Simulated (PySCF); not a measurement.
```xyz
15

B    -1.5508   -0.0311   -0.0656
B     0.3676    1.2372    1.3124
B    -0.1269   -0.1039    0.5532
B    -0.5110   -0.0515   -1.4717
B     1.4538   -0.0629   -0.2157
H    -2.7046   -0.0655    0.0327
H     0.6196    1.1503    2.4543
C    -0.5927   -1.5027    0.9958
N    -0.8576   -2.5458    1.4078
H    -0.7040   -1.0459   -2.0812
H     2.0207   -1.0913   -0.1214
H     0.3534    2.3065    0.8405
H     2.1670    0.8761   -0.2549
H     0.7910   -0.0380   -1.3549
H    -0.7255    0.9686   -2.0311
```

Geometry: GFN2-xTB.

Method: BP86/pcSseg-1, SCF density, gas phase, non-relativistic in PySCF.

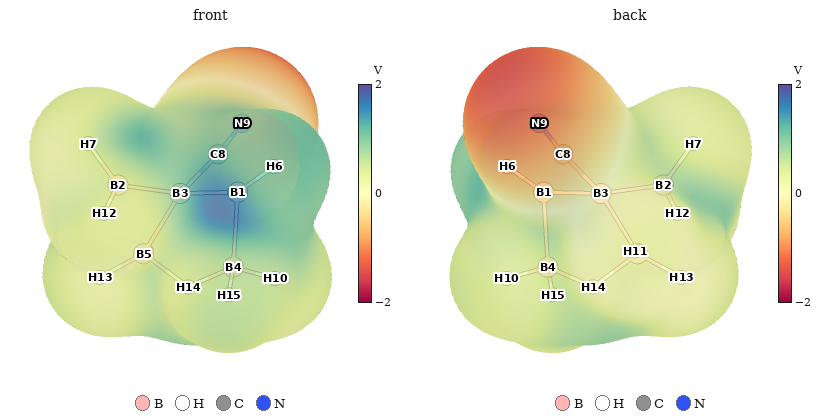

CH8B5N (nido-B5H9 (CN for H, site b on B)). The molecular electrostatic potential painted on the density surface at 0.002 e/bohr³, seen from the front and from behind; the colour scale runs from red (negative) to blue (positive).

Q: Which sites attract a positive test charge, and which a negative one?

A: A positive charge is drawn to the negative regions and a negative charge to the positive ones. The most negative region (about −1.5 V) lies over N9, the most positive (about +1.6 V) over B1. N9 is a likely acceptor of a hydrogen bond.

Q: How polar is the molecule by this calculation?

A: Its dipole moment is 2.75 D.

The BP86/pcSseg-1 NMR shielding run behind this (15 atoms in its input) took 50 s (wall time) on one thread of Arm Neoverse N1, with a peak memory of 0.62 GiB. The host was shared, so the time is rough.
